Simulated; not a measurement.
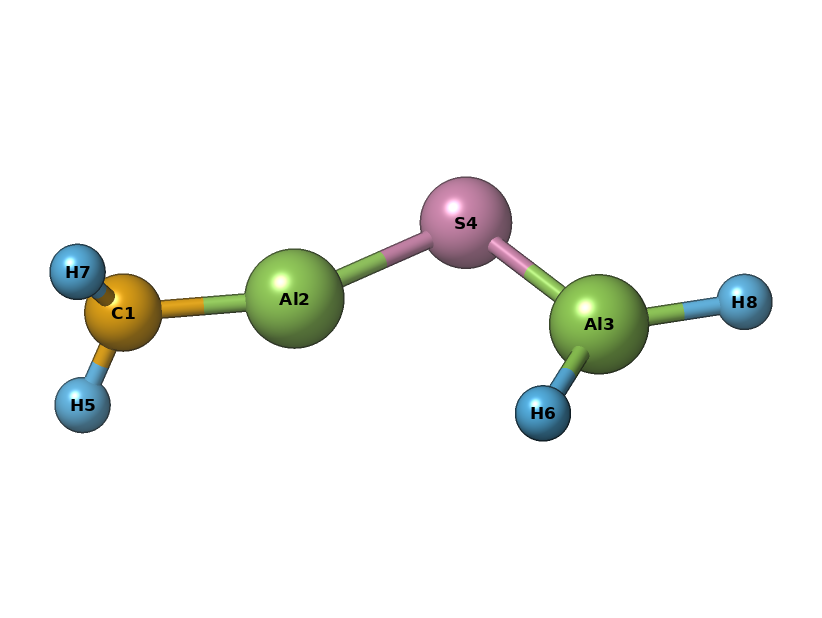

Atoms carry their numbers in the input. Computed geometry: PBE-D4/def2-SVP optimisation. No frequency run is at hand to confirm it as a minimum.

Which atoms are bonded, and how long are the bonds?

```csv
bond,length (Å)
C1–Al2,1.830
C1–H5,1.109
C1–H7,1.109
Al2–S4,2.196
Al3–S4,2.213
Al3–H6,1.598
Al3–H8,1.591
```

Timing: the run behind this (8 atoms in its input) took 29 s on 2 threads of Arm Neoverse V1. The host was shared, so the time is rough. The program was a development build.
